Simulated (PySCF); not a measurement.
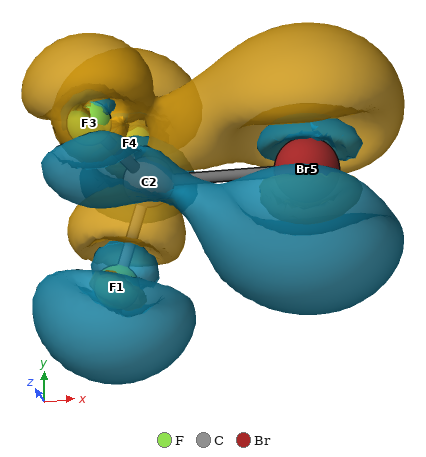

Figure 1: CBrF$_{3}$, SMILES `FC(F)(F)Br`. Change of the electron density in a uniform field of 0.21 V/Å, surfaces at ±0.001 e/Å³ (yellow: gain, teal: loss).

Computed with PySCF, B3LYP/cc-pVTZ, geometry: GFN2-xTB. No frequency check shows the geometry to be a minimum. A basis without diffuse functions makes polarisabilities too small. GFN2-xTB bond lengths at metals and heavier atoms can be off by up to 0.1 Å and shapes distorted, which carries into these values.

Coordinates in Å:

```
F1      -1.2712   -1.2113   -0.2587
C2      -0.8186   -0.0000    0.0000
F3      -1.2712    0.3816    1.1783
F4      -1.2712    0.8297   -0.9197
Br5      1.1210    0.0000    0.0000
```

The field was applied in both directions; the picture shows the one opposite to the script's first.

**Along which Cartesian direction does the field point?**

Along −y: electrons gather on the +y side, against the field.

**How large is the response?**

The induced dipole is 0.27 D (along the field); α along this axis, from the fields in both directions, is 27 bohr³ (3.9 Å³).

The PySCF run behind this (5 atoms in its input) needed 21 s of wall time on one thread of Intel Xeon Platinum 8488C (Sapphire Rapids). The host was shared with other jobs.
